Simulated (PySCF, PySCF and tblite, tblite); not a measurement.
**C₆H₁₀Cl₂: a path driven as ring inversion, and NMR exchange**

Aim: the barrier and rate of ring inversion in C₆H₁₀Cl₂ (`Cl[C@@H]1CCCC[C@@H]1Cl`), and what it does to NMR lines.

Computed with tblite 0.8.0 (tight binding) and PySCF 2.14.0 (DFT, with response routines of our own); each step states its level. Atoms count from 0 throughout.

## Step 1: The molecule as given

18 atoms, charge 0, multiplicity 1; geometry from: force field or distance geometry start.

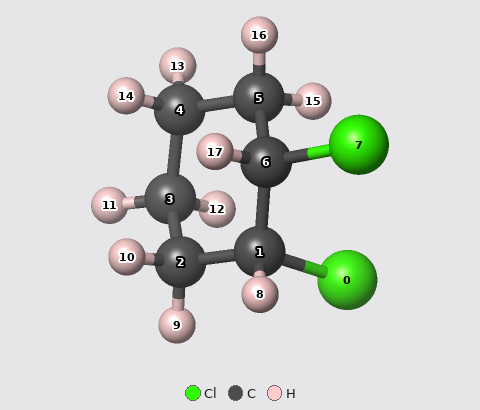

The starting geometry (chlorine green, carbon dark grey, hydrogen pink), atoms numbered.

## Step 2: GFN2-xTB relaxation, start minimum

Job settings and geometry (Å):

```
{"job": {"xc": "GFN2-xTB", "basis": "xTB", "kind": "relax"}, "charge": 0, "multiplicity": 1}
Cl     0.219600     1.909200     1.749600
C      0.279000     1.451300     0.005000
C     -1.082100     0.925900    -0.423400
C     -1.435300    -0.427800     0.166200
C     -0.338300    -1.466900    -0.074900
C      1.034200    -0.970100     0.358100
C      1.362700     0.389600    -0.275600
Cl     3.002100     0.932000     0.222500
H      0.518200     2.364800    -0.530900
H     -1.879500     1.651300    -0.166400
H     -1.101900     0.839200    -1.522600
H     -2.381900    -0.797200    -0.250700
H     -1.603400    -0.337900     1.264600
H     -0.573900    -2.399200     0.436500
H     -0.310900    -1.691100    -1.151800
H      1.065400    -0.904100     1.467600
H      1.795000    -1.707200     0.073200
H      1.422200     0.244700    -1.358600
```

Command:

```bash
$ OMP_NUM_THREADS=1 python ens_run.py task.json out
```

One launch serves the whole session.

Standard output:

```text
step      E/eV     max force
  0    -736.69378    1.150
  1    -736.73828    0.334
  2    -736.74746    0.250
  3    -736.76018    0.188
  4    -736.76567    0.196
  5    -736.77069    0.174
  6    -736.77405    0.160
  7    -736.77770    0.133
  8    -736.78049    0.126
  9    -736.78255    0.095
 10    -736.78413    0.092
 11    -736.78577    0.103
 12    -736.78757    0.109
 13    -736.78925    0.084
 14    -736.79042    0.073
 15    -736.79113    0.062
 16    -736.79163    0.059
 17    -736.79205    0.051
 18    -736.79236    0.041
 19    -736.79257    0.038
 20    -736.79273    0.036
 21    -736.79288    0.030
 22    -736.79302    0.031
 23    -736.79314    0.025
 24    -736.79326    0.022
 25    -736.79336    0.024
 26    -736.79345    0.021
 27    -736.79352    0.017
 28    -736.79356    0.015
 29    -736.79360    0.015
 30    -736.79363    0.015
 31    -736.79366    0.012
 32    -736.79367    0.009
 33    -736.79369    0.010
 34    -736.79369    0.009
 35    -736.79370    0.006
 36    -736.79371    0.005
 37    -736.79371    0.005
 38    -736.79372    0.007
 39    -736.79372    0.006
 40    -736.79372    0.004
 41    -736.79373    0.004
 42    -736.79373    0.008
 43    -736.79373    0.010
 44    -736.79374    0.009
 45    -736.79374    0.006
 46    -736.79375    0.004
 47    -736.79375    0.005
 48    -736.79375    0.006
 49    -736.79376    0.005
 50    -736.79376    0.003
```

Run time: 0.33 s. Hardware: 1 thread of AMD EPYC 9R14, shared host.

Relaxing gained 0.100 eV and moved the atoms by 0.06 Å on average (rms).

## Step 3: Relaxed scan, ring torsion 4 driven

Job settings and geometry (Å):

```
{"job": {"xc": "GFN2-xTB", "basis": "xTB", "coordinate": [["t", [4, 5, 6, 1], 1.0]], "kind": "drive"}, "charge": 0, "multiplicity": 1}
Cl     0.237566     1.795218     1.745047
C      0.275500     1.415409    -0.003809
C     -1.093399     0.910729    -0.449770
C     -1.425137    -0.431356     0.197343
C     -0.341149    -1.460125    -0.109210
C      1.018838    -0.961272     0.377083
C      1.339109     0.365426    -0.292882
Cl     2.946820     0.956809     0.229799
H      0.526400     2.356481    -0.500505
H     -1.851792     1.651041    -0.191743
H     -1.077674     0.804496    -1.537404
H     -2.390068    -0.782820    -0.170708
H     -1.503267    -0.297297     1.277041
H     -0.576406    -2.405736     0.380783
H     -0.299790    -1.640126    -1.186229
H      0.997018    -0.820409     1.458766
H      1.798885    -1.686745     0.142344
H      1.409787     0.236596    -1.377603
```

Standard output:

```text
point  coordinate     E/eV
  0     44.900     -736.73127
  1     30.700     -736.58610
  2     16.100     -736.41479
  3      0.900     -736.27127
  4    -14.600     -736.21581
  5    -30.000     -736.26741
  6    -44.800     -736.37436
  7    -58.900     -736.48762
```

It took 1.8 s on 1 thread of AMD EPYC 9R14, shared host.

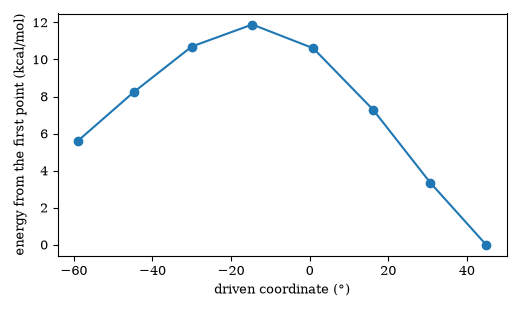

Energy along the scan.

## Step 4: Relaxed scan, ring torsion 1 driven

Job settings and geometry (Å):

```
{"job": {"xc": "GFN2-xTB", "basis": "xTB", "coordinate": [["t", [1, 2, 3, 4], 1.0]], "kind": "drive"}, "charge": 0, "multiplicity": 1}
Cl     0.182131     2.816875     0.850749
C      0.298420     1.427816    -0.275718
C     -1.079841     0.802166    -0.503680
C     -1.313142    -0.371986     0.438512
C     -0.317126    -1.500761     0.147488
C      1.022888    -0.959844    -0.370161
C      1.335550     0.410670     0.215818
Cl     1.395016     0.280839     2.001242
H      0.666499     1.860909    -1.210682
H     -1.848750     1.561864    -0.363148
H     -1.141412     0.455454    -1.537794
H     -2.333520    -0.739667     0.325233
H     -1.198433    -0.025387     1.465245
H     -0.151384    -2.073295     1.059835
H     -0.729602    -2.180776    -0.599435
H      1.825749    -1.654666    -0.122427
H      0.996836    -0.854513    -1.457174
H      2.337435     0.741429    -0.069473
```

Standard output:

```text
point  coordinate     E/eV
  0    -51.300     -736.46239
  1    -38.200     -736.38238
  2    -24.000     -736.51152
  3    -11.000     -736.53815
  4      2.800     -736.51552
  5     16.300     -736.52316
  6     29.600     -736.53278
  7     42.500     -736.50757
  8     55.600     -736.44241
```

Run time: 2.8 s. Hardware: 1 thread of AMD EPYC 9R14, shared host.

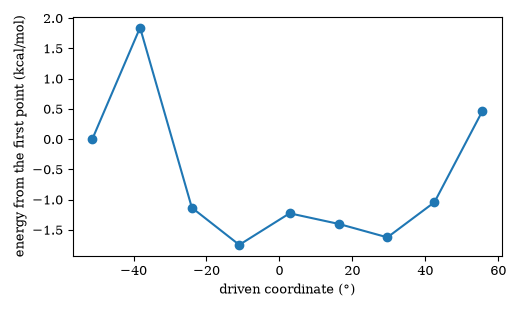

Energy along the scan.

## Step 5: Relaxed scan, ring torsion 3 driven

Job settings and geometry (Å):

```
{"job": {"xc": "GFN2-xTB", "basis": "xTB", "coordinate": [["t", [3, 4, 5, 6], 1.0]], "kind": "drive"}, "charge": 0, "multiplicity": 1}
Cl     0.336578     3.019682    -0.529349
C      0.111763     1.245826    -0.525186
C     -1.085156     0.848299     0.322272
C     -1.430203    -0.624981     0.052406
C     -0.192250    -1.429244    -0.363657
C      1.048382    -0.916943     0.362492
C      1.370452     0.530628    -0.034070
Cl     2.060321     1.371355     1.391799
H     -0.062459     0.981792    -1.571652
H     -0.830545     1.001159     1.371995
H     -1.937939     1.485897     0.089945
H     -2.181180    -0.692275    -0.735838
H     -1.863441    -1.055861     0.955447
H     -0.341090    -2.482883    -0.125088
H     -0.036540    -1.358986    -1.441568
H      0.864567    -0.961052     1.436803
H      1.907968    -1.552393     0.147900
H      2.147406     0.577793    -0.800523
```

Standard output:

```text
point  coordinate     E/eV
  0    -51.000     -736.49466
  1    -37.600     -736.41516
  2    -23.800     -736.34271
  3     -9.500     -736.32043
  4      4.700     -736.37601
  5     18.800     -736.50102
  6     32.400     -736.64083
  7     45.500     -736.75398
  8     58.000     -736.79181
```

It took 1.7 s on 1 thread of AMD EPYC 9R14, shared host.

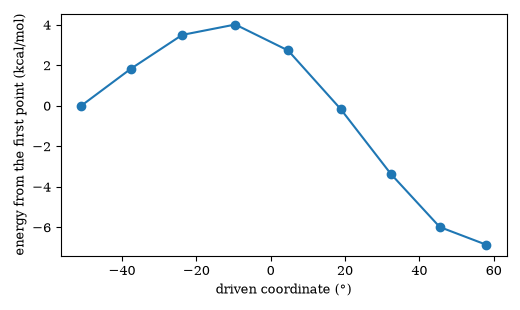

Energy along the scan.

## Step 6: Nudged elastic band, leg 1

Job settings and geometry (Å):

```
{"job": {"xc": "GFN2-xTB", "basis": "xTB", "kind": "neb"}, "charge": 0, "multiplicity": 1}
Cl     0.237566     1.795218     1.745047
C      0.275500     1.415409    -0.003809
C     -1.093399     0.910729    -0.449770
C     -1.425137    -0.431356     0.197343
C     -0.341149    -1.460125    -0.109210
C      1.018838    -0.961272     0.377083
C      1.339109     0.365426    -0.292882
Cl     2.946820     0.956809     0.229799
H      0.526400     2.356481    -0.500505
H     -1.851792     1.651041    -0.191743
H     -1.077674     0.804496    -1.537404
H     -2.390068    -0.782820    -0.170708
H     -1.503267    -0.297297     1.277041
H     -0.576406    -2.405736     0.380783
H     -0.299790    -1.640126    -1.186229
H      0.997018    -0.820409     1.458766
H      1.798885    -1.686745     0.142344
H      1.409787     0.236596    -1.377603
```

Standard output:

```text
image   E - E0 / eV
  0       0.0000
  1       0.1514
  2       0.4221
  3       0.5776
  4       0.4664
  5       0.3237
  6       0.2930
```

Wall time 1.4 s (1 thread of AMD EPYC 9R14, shared host); peak memory 0.2 GiB.

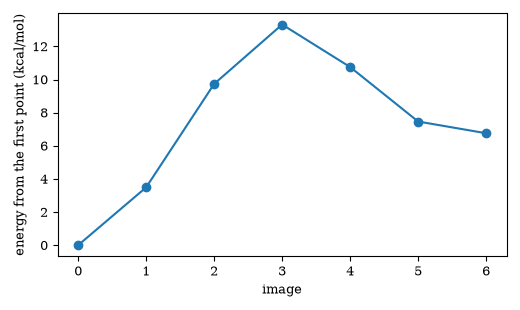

Energy along the band.

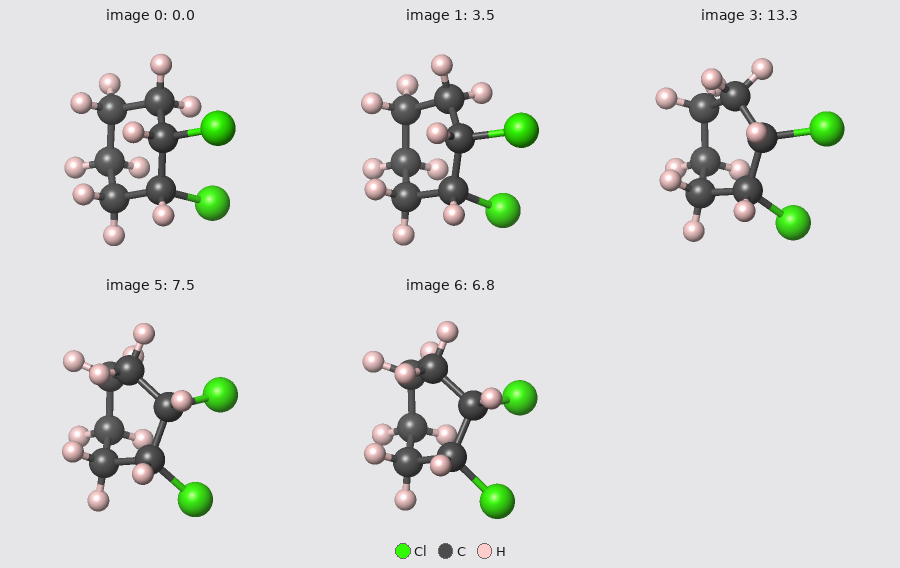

Images along the band, with energies in kcal/mol.

## Step 7: Saddle search, leg 1

Job settings and geometry (Å):

```
{"job": {"xc": "GFN2-xTB", "basis": "xTB", "kind": "saddle"}, "charge": 0, "multiplicity": 1}
Cl    -0.095507     2.305652     1.445135
C      0.234209     1.466135    -0.108582
C     -1.066925     0.819904    -0.559838
C     -1.385710    -0.348789     0.360830
C     -0.421084    -1.491461     0.074227
C      1.046965    -1.050078    -0.096263
C      1.392944     0.452144    -0.016938
Cl     2.399332     0.743088     1.445273
H      0.522068     2.271127    -0.790064
H     -1.860068     1.567583    -0.531381
H     -0.960319     0.471040    -1.589840
H     -2.408839    -0.690924     0.205549
H     -1.295442    -0.020523     1.396882
H     -0.491939    -2.229624     0.873999
H     -0.740231    -1.982580    -0.846966
H      1.657208    -1.561163     0.647723
H      1.395046    -1.398640    -1.070929
H      2.078292     0.677110    -0.838818
```

Standard output:

```text
step      E/eV     max force
  0    -736.21617   0.0285
  1    -736.21881   0.0494
  2    -736.22069   0.0981
  3    -736.21991   0.0092
  4    -736.22119   0.0278
  5    -736.22043   0.0070
  6    -736.22118   0.0073
  7    -736.22196   0.0116
  8    -736.22280   0.0112
  9    -736.22408   0.0172
 10    -736.22553   0.0191
 11    -736.22719   0.0112
 12    -736.22983   0.0293
 13    -736.22822   0.0087
 14    -736.22977   0.0134
 15    -736.23148   0.0142
 16    -736.23335   0.0117
 17    -736.23620   0.0211
 18    -736.23937   0.0235
 19    -736.24283   0.0227
 20    -736.24805   0.0333
 21    -736.25380   0.0248
 22    -736.26196   0.0595
 23    -736.25714   0.0197
 24    -736.26189   0.0256
 25    -736.26673   0.0275
 26    -736.27158   0.0220
 27    -736.27810   0.0405
 28    -736.28432   0.0446
 29    -736.29001   0.0457
 30    -736.29501   0.0473
 31    -736.29944   0.0311
 32    -736.30360   0.0810
 33    -736.30148   0.0132
 34    -736.30389   0.0281
 35    -736.30597   0.0326
 36    -736.30784   0.0172
 37    -736.30988   0.0516
 38    -736.30878   0.0077
 39    -736.30996   0.0175
 40    -736.31108   0.0185
 41    -736.31213   0.0100
 42    -736.31340   0.0275
 43    -736.31269   0.0052
 44    -736.31341   0.0097
 45    -736.31409   0.0112
 46    -736.31470   0.0068
 47    -736.31539   0.0171
 48    -736.31590   0.0211
 49    -736.31619   0.0220
 50    -736.31627   0.0059
 51    -736.31628   0.0000
lowest wavenumbers (cm-1): -222.3 50.9 102.5 167.2 252.0 293.2
```

It took 14 s on 1 thread of AMD EPYC 9R14, shared host; peak memory 0.2 GiB.

Point group C1; 1 imaginary mode, 222i cm⁻¹, carried by C4, C3, H13, H14. It was not shown to link both ends.

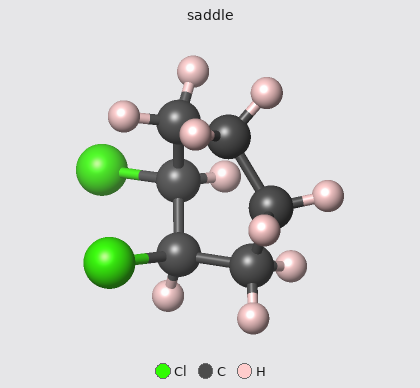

The saddle point.

## Step 8: Saddle search, leg 1

Job settings and geometry (Å):

```
{"job": {"xc": "GFN2-xTB", "basis": "xTB", "kind": "saddle"}, "charge": 0, "multiplicity": 1}
Cl    -0.086238     2.315789     1.432340
C      0.239635     1.463492    -0.116801
C     -1.065947     0.820337    -0.561942
C     -1.387565    -0.343903     0.363806
C     -0.424688    -1.489753     0.083562
C      1.044259    -1.053430    -0.092519
C      1.395421     0.447062    -0.019226
Cl     2.401113     0.746794     1.441274
H      0.530961     2.262816    -0.803450
H     -1.854798     1.572997    -0.533293
H     -0.964778     0.466501    -1.590599
H     -2.412321    -0.684035     0.208893
H     -1.298359    -0.011445     1.398586
H     -0.495477    -2.222250     0.887716
H     -0.743645    -1.984890    -0.836100
H      1.657656    -1.566041     0.647641
H      1.382931    -1.405653    -1.068199
H      2.081840     0.665611    -0.841690
```

Standard output:

```text
step      E/eV     max force
  0    -736.21581   0.0249
  1    -736.21881   0.0488
  2    -736.22069   0.0988
  3    -736.21992   0.0092
  4    -736.22120   0.0278
  5    -736.22044   0.0070
  6    -736.22119   0.0073
  7    -736.22198   0.0116
  8    -736.22281   0.0114
  9    -736.22409   0.0172
 10    -736.22554   0.0191
 11    -736.22721   0.0112
 12    -736.22986   0.0293
 13    -736.22824   0.0087
 14    -736.22979   0.0134
 15    -736.23150   0.0142
 16    -736.23337   0.0117
 17    -736.23623   0.0202
 18    -736.23940   0.0235
 19    -736.24287   0.0230
 20    -736.24809   0.0336
 21    -736.25383   0.0239
 22    -736.26201   0.0595
 23    -736.25718   0.0197
 24    -736.26193   0.0256
 25    -736.26677   0.0275
 26    -736.27163   0.0220
 27    -736.27814   0.0405
 28    -736.28435   0.0450
 29    -736.29004   0.0461
 30    -736.29504   0.0473
 31    -736.29946   0.0311
 32    -736.30362   0.0813
 33    -736.30150   0.0132
 34    -736.30391   0.0281
 35    -736.30599   0.0326
 36    -736.30785   0.0172
 37    -736.30989   0.0516
 38    -736.30879   0.0077
 39    -736.30998   0.0175
 40    -736.31109   0.0185
 41    -736.31214   0.0100
 42    -736.31341   0.0275
 43    -736.31270   0.0052
 44    -736.31342   0.0097
 45    -736.31409   0.0112
 46    -736.31471   0.0068
 47    -736.31539   0.0171
 48    -736.31590   0.0211
 49    -736.31619   0.0220
 50    -736.31627   0.0059
 51    -736.31628   0.0000
lowest wavenumbers (cm-1): -222.3 50.9 102.5 167.2 252.0 293.2
```

Run time: 14 s. Hardware: 1 thread of AMD EPYC 9R14, shared host; peak memory 0.2 GiB.

Point group C1; 1 imaginary mode, 222i cm⁻¹, carried by C4, C3, H13, H14. It was not shown to link both ends.

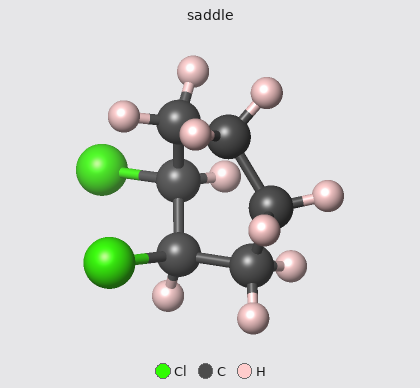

The saddle point.

## Step 9: Nudged elastic band, leg 2

Job settings and geometry (Å):

```
{"job": {"xc": "GFN2-xTB", "basis": "xTB", "kind": "neb"}, "charge": 0, "multiplicity": 1}
Cl     0.182131     2.816875     0.850749
C      0.298420     1.427816    -0.275718
C     -1.079841     0.802166    -0.503680
C     -1.313142    -0.371986     0.438512
C     -0.317126    -1.500761     0.147488
C      1.022888    -0.959844    -0.370161
C      1.335550     0.410670     0.215818
Cl     1.395016     0.280839     2.001242
H      0.666499     1.860909    -1.210682
H     -1.848750     1.561864    -0.363148
H     -1.141412     0.455454    -1.537794
H     -2.333520    -0.739667     0.325233
H     -1.198433    -0.025387     1.465245
H     -0.151384    -2.073295     1.059835
H     -0.729602    -2.180776    -0.599435
H      1.825749    -1.654666    -0.122427
H      0.996836    -0.854513    -1.457174
H      2.337435     0.741429    -0.069473
```

Standard output:

```text
image   E - E0 / eV
  0       0.0000
  1       0.0365
  2       0.0907
  3       0.0634
  4      -0.0150
  5      -0.0610
  6      -0.0683
```

Run time: 2.4 s. Hardware: 1 thread of AMD EPYC 9R14, shared host; peak memory 0.2 GiB.

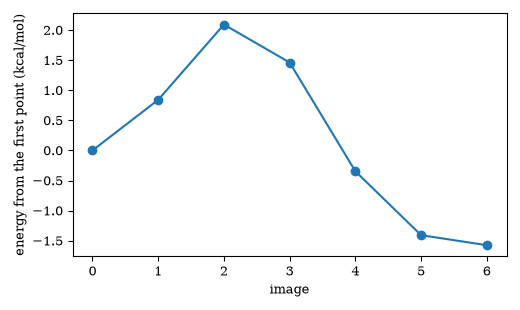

Energy along the band.

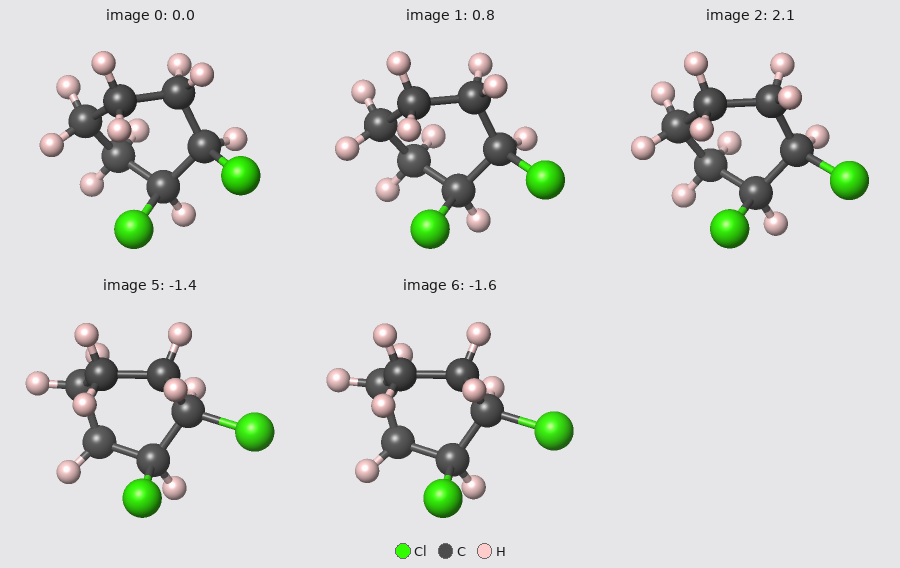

Images along the band, with energies in kcal/mol.

## Step 10: Saddle search, leg 2

Job settings and geometry (Å):

```
{"job": {"xc": "GFN2-xTB", "basis": "xTB", "kind": "saddle"}, "charge": 0, "multiplicity": 1}
Cl     0.489813     3.017724     0.335298
C      0.322219     1.381964    -0.381028
C     -1.131290     0.892801    -0.324678
C     -1.328652    -0.455172     0.380147
C     -0.272107    -1.528553     0.074908
C      1.095924    -0.957739    -0.315976
C      1.317659     0.430426     0.264975
Cl     1.157581     0.405503     2.044046
H      0.633178     1.505860    -1.423140
H     -1.733574     1.631546     0.206189
H     -1.514885     0.838781    -1.344800
H     -2.311622    -0.835425     0.096173
H     -1.350261    -0.282561     1.455357
H     -0.154725    -2.141271     0.969392
H     -0.614459    -2.185962    -0.725269
H      1.888315    -1.629203     0.015888
H      1.170120    -0.867021    -1.402586
H      2.336766     0.778303     0.075103
```

Standard output:

```text
step      E/eV     max force
  0    -736.41000   0.0570
  1    -736.41909   0.0961
  2    -736.42665   0.1940
  3    -736.42343   0.0536
  4    -736.42936   0.0691
  5    -736.43544   0.0783
  6    -736.44185   0.0579
  7    -736.45147   0.1023
  8    -736.45906   0.0616
  9    -736.46071   0.1269
 10    -736.46035   0.0127
 11    -736.46148   0.0239
 12    -736.46151   0.0014
lowest wavenumbers (cm-1): -81.4 106.4 159.5 244.3 277.2 303.3
```

Wall time 4.6 s (1 thread of AMD EPYC 9R14, shared host); peak memory 0.2 GiB.

Point group C1; 1 imaginary mode, 81i cm⁻¹, carried by C4, C2, Cl0, H13. Steps downhill from it reached both ends.

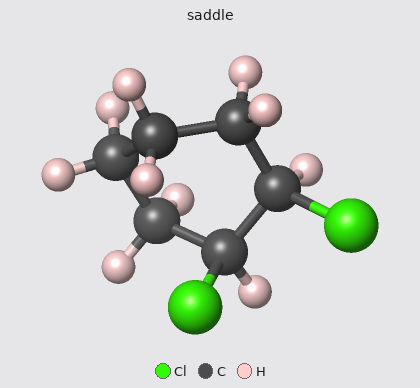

The saddle point.

[end of part 1 of 4]
